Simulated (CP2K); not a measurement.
# AlNH2Cl (SMILES [NH2][Al][Cl]): AM1

What is the vertical doublet–quartet gap of AlNH2Cl at AM1? 

The calculation is run with CP2K 2026.2.

4 further runs of the same task are left out: 2 that didn't finish, 2 set aside as unsound or not needed. Runs told in other sessions of the task aren't counted.

## 1. Starting point

The species is AlNH2Cl (5 atoms), meant as a doublet with charge 0. As SMILES, `[NH2][Al][Cl]`. The shape is that of a PBE0-D4/def2-TZVP optimisation. This is one conformer, not always the lowest.

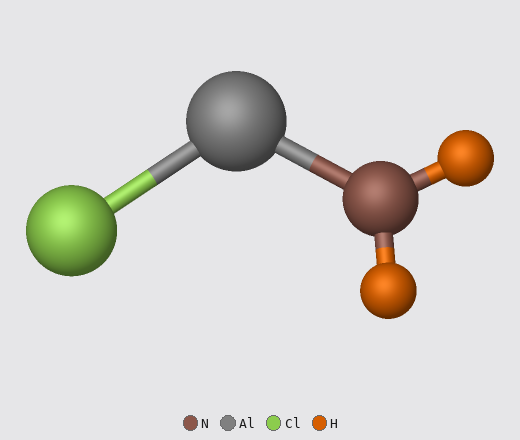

The structure, seen from a chosen angle (nitrogen brown, aluminium grey, chlorine green, hydrogen orange).

## 2. The energy at AM1

qs.inp reads:

```
&FORCE_EVAL
  METHOD QS
  &DFT
    CHARGE 0
    MULTIPLICITY 2
    UKS T
    ! Quickstep
    &QS
      METHOD AM1
      EPS_DEFAULT 1.0E-10
      &SE
        &COULOMB
          CUTOFF [angstrom] 50
          RC_RANGE [angstrom] 0
        &END COULOMB
        &EXCHANGE
          CUTOFF [angstrom] 50
          RC_RANGE [angstrom] 0
        &END EXCHANGE
      &END SE
    &END QS
    ! isolated system
    &POISSON
      PERIODIC NONE
      POISSON_SOLVER ANALYTIC
    &END POISSON
    &SCF
      SCF_GUESS ATOMIC
      EPS_SCF 1.0E-06
      MAX_SCF 100
      &DIAGONALIZATION
        ALGORITHM STANDARD
      &END DIAGONALIZATION
      &MIXING
        METHOD DIRECT_P_MIXING
        ALPHA 0.4
      &END MIXING
    &END SCF
    ! extra output
    &PRINT
      &MOMENTS
        PERIODIC F
        REFERENCE COM
        MAX_MOMENT 1
      &END MOMENTS
      &MO ON
        ENERGIES T
        OCCUPATION_NUMBERS T
        NDIGITS 6
        &EACH
          QS_SCF 0
        &END EACH
        ADD_LAST NUMERIC
      &END MO
      &HIRSHFELD OFF
      &END HIRSHFELD
    &END PRINT
  &END DFT
  &SUBSYS
    &CELL
      ABC [angstrom] 19.2 18.8 18.3
      PERIODIC NONE
    &END CELL
    &COORD
      N     -0.549400     0.461700    -0.232000
      Al     0.402600    -0.291600     1.049100
      Cl     1.907000    -1.649700     0.440800
      H     -1.293600     1.123300    -0.083500
      H     -0.416600     0.282700    -1.215900
    &END COORD
    &TOPOLOGY
      &CENTER_COORDINATES
      &END CENTER_COORDINATES
    &END TOPOLOGY
  &END SUBSYS
&END FORCE_EVAL
&GLOBAL
  PROJECT qs
  RUN_TYPE ENERGY
  PRINT_LEVEL MEDIUM
&END GLOBAL
```

Launch:

```
$ OMP_NUM_THREADS=1 cp2k.psmp -i qs.inp -o qs.out
```

What it wrote:

```text
CP2K| version string:                                       CP2K version 2026.2
[...]
 GLOBAL| Method name                                                        CP2K
[...]
 GLOBAL| Run type                                                         ENERGY
[...]
                             - Atoms:                                          5
[...]
                             - Spherical basis functions:                     14
[...]
 Number of electrons:                                                          9
[...]
     1 P_Mix/Diag. 0.40E+00    0.0     0.56773661       -21.1476589284 -2.11E+01
[...]
    18 DIIS/Diag.  0.12E-06    0.0     0.00000034       -24.2395448218 -1.24E-11
  *** SCF run converged in    18 steps ***
  Core-core repulsion energy [eV]:                            565.32158572856417
  Core Hamiltonian energy [eV]:                             -1084.45529933580247
  Two-electron integral energy [eV]:                         -280.91569009241181
  Electronic energy [eV]:                                   -1224.91314438200834
  Total energy [eV]:                                         -659.59155865344417
  Atomic reference energy [eV]:                               657.94283680614058
  Heat of formation [kcal/mol]:                               -38.02043203359300
[...]
 SE_DIPOLE| Moment [Debye]          2.20519454      -1.90495086       0.44768222
 SE_DIPOLE| Derivative [a.u.]       0.00000000       0.00000000       0.00000000
 ENERGY| Total FORCE_EVAL ( QS ) energy [hartree]            -24.239544821772178
[...]
```

It took 0.76 s on 1 thread of Intel Xeon 6975P-C (Granite Rapids), shared host; peak memory 0.19 GiB.

## 3. The quartet at the same level

job.inp reads:

```
&GLOBAL
  PROJECT job
  RUN_TYPE ENERGY
  PRINT_LEVEL MEDIUM
&END GLOBAL

&FORCE_EVAL
  METHOD Quickstep
  &DFT
    MULTIPLICITY 4
    UNRESTRICTED_KOHN_SHAM T
    &QS
      METHOD AM1
      EPS_DEFAULT 1.0E-10
      &SE
        &COULOMB
          CUTOFF [angstrom] 50
          RC_RANGE [angstrom] 0
        &END COULOMB
        &EXCHANGE
          CUTOFF [angstrom] 50
          RC_RANGE [angstrom] 0
        &END EXCHANGE
      &END SE
    &END QS
    &POISSON
      PERIODIC NONE
      POISSON_SOLVER ANALYTIC
    &END POISSON
    &SCF
      SCF_GUESS ATOMIC
      EPS_SCF 1.0E-06
      MAX_SCF 40
      &OT
        MINIMIZER CG
        PRECONDITIONER FULL_SINGLE_INVERSE
      &END OT
      &OUTER_SCF
        EPS_SCF 1.0E-06
        MAX_SCF 10
      &END OUTER_SCF
    &END SCF
    ! extra output
    &PRINT
      &MOMENTS
        PERIODIC F
        REFERENCE COM
        MAX_MOMENT 1
      &END MOMENTS
      &MO_CUBES
        NLUMO 3
        NHOMO -1
        WRITE_CUBE F
      &END MO_CUBES
      &HIRSHFELD OFF
      &END HIRSHFELD
    &END PRINT
  &END DFT
  &SUBSYS
    &CELL
      ABC 19.2 18.8 18.3
      PERIODIC NONE
    &END CELL
    &COORD
      N     -0.549400     0.461700    -0.232000
      Al     0.402600    -0.291600     1.049100
      Cl     1.907000    -1.649700     0.440800
      H     -1.293600     1.123300    -0.083500
      H     -0.416600     0.282700    -1.215900
    &END COORD
    &TOPOLOGY
      &CENTER_COORDINATES
      &END CENTER_COORDINATES
    &END TOPOLOGY
  &END SUBSYS
&END FORCE_EVAL
```

Launch:

```
$ OMP_NUM_THREADS=1 cp2k.psmp -i job.inp > job.out 2>&1
```

What it wrote:

```text
CP2K| version string:                                       CP2K version 2026.2
[...]
 GLOBAL| Method name                                                        CP2K
[...]
 GLOBAL| Run type                                                         ENERGY
[...]
                             - Atoms:                                          5
[...]
                             - Spherical basis functions:                     14
[...]
 Number of electrons:                                                         10
[...]
     1 OT CG       0.80E-01    0.0     0.19975082       -22.0707559887 -2.21E+01
[...]
    28 OT CG       0.37E+00    0.0     0.00000095       -24.1260340952 -1.21E-10
  *** SCF run converged in    28 steps ***
  Core-core repulsion energy [eV]:                            565.32158572856417
  Core Hamiltonian energy [eV]:                             -1056.31773102371085
  Two-electron integral energy [eV]:                         -331.01325881315790
  Electronic energy [eV]:                                   -1221.82436043028974
  Total energy [eV]:                                         -656.50277470172568
  Atomic reference energy [eV]:                               657.94283680614058
  Heat of formation [kcal/mol]:                                33.20862367087941
[...]
 SE_DIPOLE| Moment [Debye]          4.08838644      -3.33484609       3.92486630
 SE_DIPOLE| Derivative [a.u.]       0.00000000       0.00000000       0.00000000
 *** WARNING in qs_scf_post_se.F:140 :: Printing of MO cube files not ***
 *** implemented for Semi-Empirical method.                           ***
 ENERGY| Total FORCE_EVAL ( QS ) energy [hartree]            -24.126034095232104
[...]
```

Wall time 2.1 s (1 thread of Intel Xeon 6975P-C (Granite Rapids), shared host); peak memory 0.19 GiB.

## 4. Results

Level: AM1.

| quantity | value |
| --- | --- |
| doublet: total energy | -24.23954 Eh |
| doublet: dipole moment | 2.95 D |
| doublet: HOMO energy (highest over α and β) | -8.68 eV |
| doublet: heat of formation | -38.0 kcal/mol |
| quartet: total energy | -24.12603 Eh |
| quartet: dipole moment | 6.58 D |
| quartet: heat of formation | 33.2 kcal/mol |
| vertical energy of the quartet above the doublet | 3.089 eV |

At this shape the quartet lies 3.09 eV (298 kJ/mol) above the doublet.
